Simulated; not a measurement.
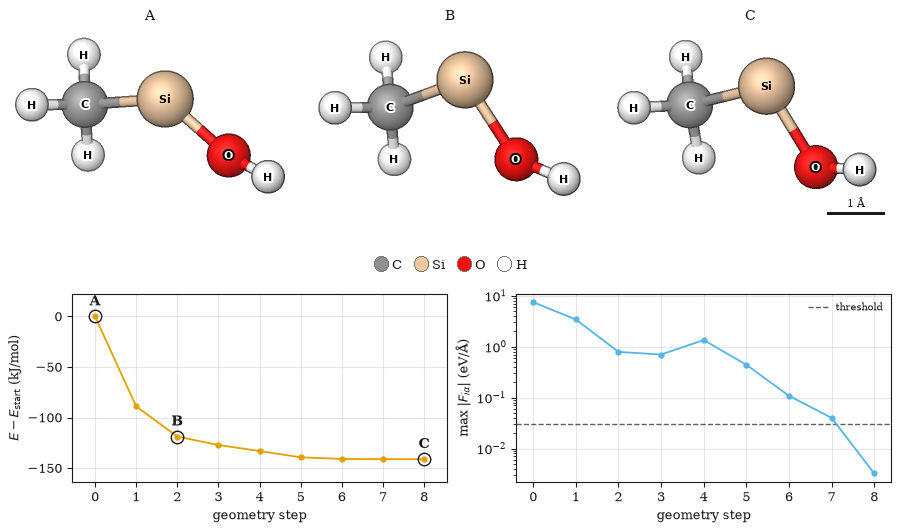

Frames of a relaxation of CH4OSi, marked on the history of the run. Style: ball-and-stick. Shown from a free direction.

Theory: RKS PBE-D4/def2-SVP.

The input:
```yaml
crystal:
  periodic: [false, false, false]
  atoms:
    - {symbol: C, position_ang: [-0.666628, 0.446160, -0.235808]}
    - {symbol: Si, position_ang: [0.819899, -0.553352, 0.217312]}
    - {symbol: O, position_ang: [1.752720, -1.269098, -0.741938]}
    - {symbol: H, position_ang: [-0.810114, 0.475161, -1.315785]}
    - {symbol: H, position_ang: [-1.557147, 0.021902, 0.238565]}
    - {symbol: H, position_ang: [-0.557687, 1.466553, 0.145087]}
    - {symbol: H, position_ang: [2.402079, -1.976991, -0.876553]}
basis:
  gaussian: {orbitals: def2-SVP}
hamiltonian: {xc: pbe, dispersion: d4}
relax: {f_tol: 0.03, max_steps: 250}
```

Launched with:
```bash
dft run in.yaml --threads 2 --pin off --events-out ev --progress --plain --max-ram 4352MiB
```

Q: Describe the path.

A: The atom that moves furthest after the best rigid fit is O3 (0.35 Å). Largest moves by element: O 0.35 Å, Si 0.29 Å, H 0.24 Å, C 0.10 Å. Near-neighbour distances that change, for instance: Si2–O3 1.517 → 1.701 Å, C1–Si2 1.848 → 1.911 Å, C1–H4 1.090 → 1.109 Å, O3–H7 0.970 → 0.976 Å. Bond angles that change, for instance: Si2–O3–H7 147.5° → 111.4°, C1–Si2–O3 126.5° → 97.6°. Among other motions, groups turn about Si2–O3 by about 25°. After 8 geometry steps the energy has fallen by 141.1 kJ/mol. The largest force component goes from 7.5 to 0.0032 eV/Å. The run took 3.3 s on 2 threads of AMD EPYC 9R45 96-Core (shared host). From step 0 to 2: Si2 moves most (0.39 Å), energy −118.8 kJ/mol. From step 2 to 8: O3 moves most (0.21 Å), energy −22.3 kJ/mol.

| step | E − E(0), kJ/mol | largest force component, eV/Å |
| --- | --- | --- |
| 0 | 0.00 | 7.4660 |
| 1 | -88.96 | 3.4166 |
| 2 | -118.77 | 0.7892 |
| 3 | -127.15 | 0.7005 |
| 4 | -133.08 | 1.3472 |
| 5 | -139.32 | 0.4405 |
| 6 | -140.91 | 0.1085 |
| 7 | -141.11 | 0.0400 |
| 8 | -141.12 | 0.0032 |
